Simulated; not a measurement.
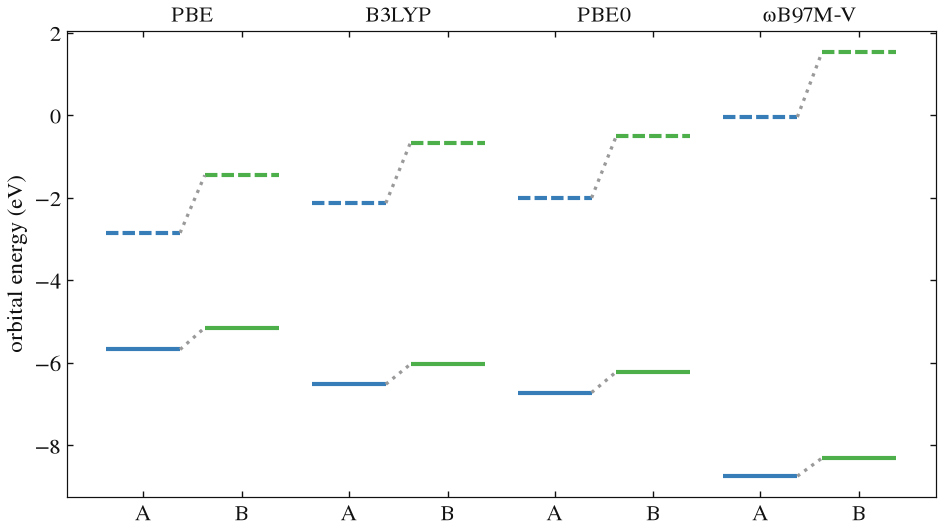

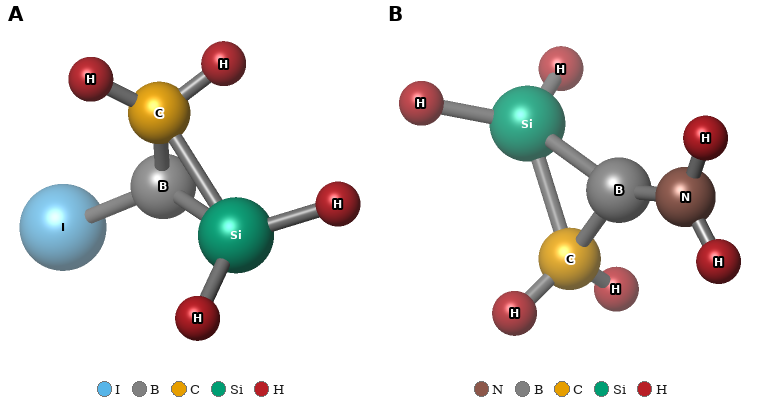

One change: A, CH₄BISi (SMILES IB1C[SiH2]1), becomes B, CH₆BNSi (SMILES NB1C[SiH2]1). I on B is replaced by NH₂. HOMO (solid) and LUMO (dashed) computed in def2-TZVPP at PBE0-D4/def2-TZVP geometries, both minima by their frequencies, gas phase. Empty levels above zero depend strongly on the basis.

What does the change do to HOMO and LUMO?

PBE: the HOMO rises by 0.53 eV, the LUMO rises by 1.40 eV, and the separation goes from 2.83 to 3.69 eV. B3LYP: the HOMO rises by 0.49 eV, the LUMO rises by 1.47 eV, and the separation goes from 4.39 to 5.37 eV. PBE0: the HOMO rises by 0.50 eV, the LUMO rises by 1.50 eV, and the separation goes from 4.72 to 5.71 eV. ωB97M-V: the HOMO rises by 0.44 eV, the LUMO rises by 1.57 eV, and the separation goes from 8.70 to 9.84 eV.

Do the functionals agree on the effect?

They agree on the direction for both levels; the HOMO shift lies between 0.44 and 0.53 eV and the LUMO shift between 1.40 and 1.57 eV, while the separations themselves differ by up to 6.1 eV between functionals.

Note: core potentials past krypton; spin-orbit coupling is left out, and with I it can shift these values.
